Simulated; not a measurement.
# doublet BH−: levels of theory compared

We compute a comparison of 6 runs (UHF/3-21G, U-wB97X/3-21G, UHSE06/3-21G, UB3LYP/def2-TZVP, UPBE/def2-TZVP, RPA@PBE/def2-TZVP) of doublet BH−. 

The results are computed with an electronic-structure code.

**1. The system as given**

BH− has 2 atoms, charge -1, and is taken as a doublet. As SMILES of the parent species, `[BH]`. The bond length is the one measured for the parent species. That shape belongs to the parent species and isn't relaxed for this state.

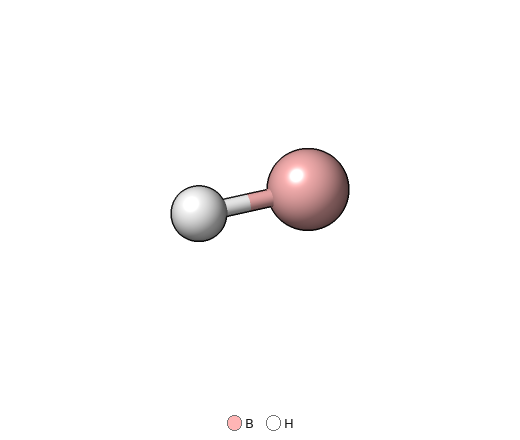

Viewed from a chosen angle; boron pink, hydrogen white.

**2. A single-point energy at UHF/3-21G (run 1)**

File input.yaml:

```yaml
basis:
  gaussian:
    orbitals: 3-21G.json
crystal:
  periodic: [false, false, false]
  atoms:
    - {symbol: B, position_ang: [0.000000, 0.000000, 0.000000]}
    - {symbol: H, position_ang: [0.000000, 0.000000, 1.232400]}
total_charge: -1
magnetization:
  spin_polarized: true
  initial_magnetization: 1
hamiltonian:
  xc: hf
accuracy: high
```

The basis set 3-21G is read from a file made from the Basis Set Exchange's data (not shown).

Run with:

```sh
$ dft run input.yaml --threads 1 --pin off --max-ram 2610MiB --events-out events.jsonl --progress --plain --runs-dir runs
```

The program printed:

```text
Warning: RAYON_NUM_THREADS=1 ignored (pool sized by the plan → 1); use --threads N
Functional definition: HF
  name "HF"
  exchange = exact_x
  correlation = 0
210 factors; integrals over basis functions are off by at most 2.8e-9 eV
mean field evaluation 1: about -677.8215 eV, gradient 6.6e0 eV
mean field evaluation 2: about -677.8217 eV, gradient 6.6e0 eV
mean field evaluation 4: about -678.2956 eV, gradient 4.7e-1 eV
mean field evaluation 8: about -678.2982 eV, gradient 3.5e-4 eV
mean field evaluation 16: about -678.3830 eV, gradient 7.1e-2 eV
mean field evaluation 32: about -678.2982 eV, gradient 1.6e-6 eV
mean field evaluation 64: about -678.2955 eV, gradient 4.7e-1 eV
mean field -678.38323160 eV, -24.9301239367 hartree, gradient 4.5e-8 eV, S^2 1.108796; 3 other end points of the search recorded, 0 dependent functions left out
reference -678.38323160 eV, -24.9301239367 hartree; 4, 3 occupied and 7, 8 virtual orbitals, 210 factors
Total energy: -678.38323160 eV, -24.9301239367 hartree
```

Wall time 0.1 s (1 thread of Arm Neoverse V1, shared host).

**3. The energy at U-wB97X/3-21G (run 2)**

File in.yaml:

```yaml
crystal:
  periodic: [false, false, false]
  atoms:
    - {symbol: B, position_ang: [0.000000, 0.000000, 0.000000]}
    - {symbol: H, position_ang: [0.000000, 0.000000, 1.232400]}
basis:
  gaussian: {orbitals: 3-21G.json}
hamiltonian: {xc: {name: wB97X}}
accuracy: high
total_charge: -1
magnetization: {spin_polarized: true, initial_magnetization: 1}
```

The basis set 3-21G is read from a file made from the Basis Set Exchange's data (not shown).

Run with:

```sh
$ dft run in.yaml --threads 1 --pin off --max-ram 2610MiB --events-out events.jsonl --progress --plain --runs-dir runs
```

The program printed, cut to the lines that bear on the results:

```text
Warning: RAYON_NUM_THREADS=1 ignored (pool sized by the plan → 1); use --threads N
Functional definition: wB97X
  name "wB97X"
[...]
      + exact_x_lr(omega)
[...]
      + integral(e_c_pw_opposite_spin*poly(b97_u_opposite, 1, cos1, cos2, cos3, cos4))
210 factors; integrals over basis functions are off by at most 2.8e-9 eV
106 factors; integrals over basis functions are off by at most 1.3e-9 eV
[...]
mean field -682.98547957 eV, -25.0992534301 hartree, gradient 4.5e-8 eV, S^2 0.751421; 1 other end points of the search recorded, 0 dependent functions left out
reference -682.98547865 eV, -25.0992533962 hartree; 4, 3 occupied and 7, 8 virtual orbitals, 210 factors
Total energy: -682.98547865 eV, -25.0992533962 hartree
```

Run time: 3.3 s. Hardware: 1 thread of Arm Neoverse V1, shared host; peak memory 0.17 GiB.

Run 3 isn't shown in full; the table further down has it.

**4. A single-point energy at UB3LYP/def2-TZVP (run 4)**

File in.yaml:

```yaml
crystal:
  periodic: [false, false, false]
  atoms:
    - {symbol: B, position_ang: [0.000000, 0.000000, 0.000000]}
    - {symbol: H, position_ang: [0.000000, 0.000000, 1.232400]}
basis:
  gaussian:
    orbitals: def2-TZVP
magnetization:
  spin_polarized: true
  initial_magnetization: 1
hamiltonian:
  xc: {name: B3LYP}
accuracy: high
total_charge: -1
```

Run with:

```sh
$ dft run in.yaml --threads 1 --pin off --max-ram 2610MiB --events-out events.jsonl --progress --plain --runs-dir runs
```

The program printed:

```text
Warning: RAYON_NUM_THREADS=1 ignored (pool sized by the plan → 1); use --threads N
Functional definition: B3LYP
  name "B3LYP"
  parameter a0 = 0.2
  parameter ax = 0.72
  parameter ac = 0.81
  exchange = (1 - a0 - ax)*slater_x + ax*b88_x + a0*exact_x
  correlation = (1 - ac)*vwn_rpa_c + ac*lyp_c
481 factors; integrals over basis functions are off by at most 3.5e-9 eV
mean field evaluation 1: about -688.3055 eV, gradient 5.2e0 eV
mean field evaluation 2: about -688.4234 eV, gradient 4.1e0 eV
mean field evaluation 4: about -688.5596 eV, gradient 1.6e-1 eV
mean field evaluation 8: about -688.5581 eV, gradient 6.6e-3 eV
mean field evaluation 16: about -688.5581 eV, gradient 2.1e-7 eV
mean field evaluation 32: about -687.9611 eV, gradient 3.1e0 eV
mean field -688.55805597 eV, -25.3040418354 hartree, gradient 3.5e-8 eV, S^2 0.753674; 2 other end points of the search recorded, 0 dependent functions left out
reference -688.55807942 eV, -25.3040426972 hartree; 4, 3 occupied and 33, 34 virtual orbitals, 481 factors
Total energy: -688.55807942 eV, -25.3040426972 hartree
```

Wall time 1.4 s (1 thread of Arm Neoverse V1, shared host).

Run 5 isn't shown in full; the table further down has it.

**5. A single-point energy at RPA@PBE/def2-TZVP (run 6)**

File input.yaml:

```yaml
crystal:
  periodic: [false, false, false]
  atoms:
    - symbol: B
      position_ang: [0.000000, 0.000000, 0.000000]
    - symbol: H
      position_ang: [0.000000, 0.000000, 1.232400]
basis:
  gaussian: {orbitals: def2-TZVP}
total_charge: -1
magnetization: {spin_polarized: true, initial_magnetization: 1}
hamiltonian: {xc: pbe}
correlation: {method: rpa, frozen_orbitals: {B: 1, H: 0}}
accuracy: high
```

Run with:

```sh
$ dft run input.yaml --threads 1 --pin off --max-ram 2610MiB --events-out events.jsonl --progress --plain --runs-dir runs
```

The program printed, cut to the lines that bear on the results:

```text
Warning: RAYON_NUM_THREADS=1 ignored (pool sized by the plan → 1); use --threads N
Functional definition: PBE
  name "PBE"
[...]
481 factors; integrals over basis functions are off by at most 3.5e-9 eV
[...]
mean field -686.97940856 eV, -25.2460276133 hartree, gradient 5.7e-8 eV, S^2 0.762059; 9 other end points of the search recorded, 0 dependent functions left out
1 core orbitals not correlated: weight in the atoms' cores, before any rotation towards them, 1.000 or more for the frozen orbitals, at most 0.000 for the correlated occupied ones
reference -683.10567655 eV, -25.1036705874 hartree; 3, 2 occupied and 33, 34 virtual orbitals, 481 factors
Total energy: -688.31104851 eV, -25.2949644789 hartree
```

It took 5.4 s on 1 thread of Arm Neoverse V1, shared host; peak memory 0.11 GiB.

**6. The series**

```csv
run,level,frozen core orbitals,energy (Eh),⟨S²⟩,wall time
1,UHF/3-21G,–,-24.930124,1.109,0.1 s
2,U-wB97X/3-21G,–,-25.099253,0.751,3.3 s
3,UHSE06/3-21G,–,-25.067499,0.912,1.6 s
4,UB3LYP/def2-TZVP,–,-25.304043,0.754,1.4 s
5,UPBE/def2-TZVP,–,-25.246028,0.762,3.6 s
6,RPA@PBE/def2-TZVP,1,-25.294964,0.762,5.4 s
```

**7. Summary of results**

| quantity | value |
| --- | --- |
| run 6: total energy | -25.29496 Eh |
| run 6: RPA correlation energy (valence) | -191.3 mEh |
| run 6: ⟨S²⟩ of the reference determinant | 0.762 |

What this shows: Totals of different functionals can't be ranked against each other. Spin contamination of the reference: run 1 ⟨S²⟩ = 1.11, run 3 ⟨S²⟩ = 0.91. All runs together took 15 s, the longest 5.4 s.
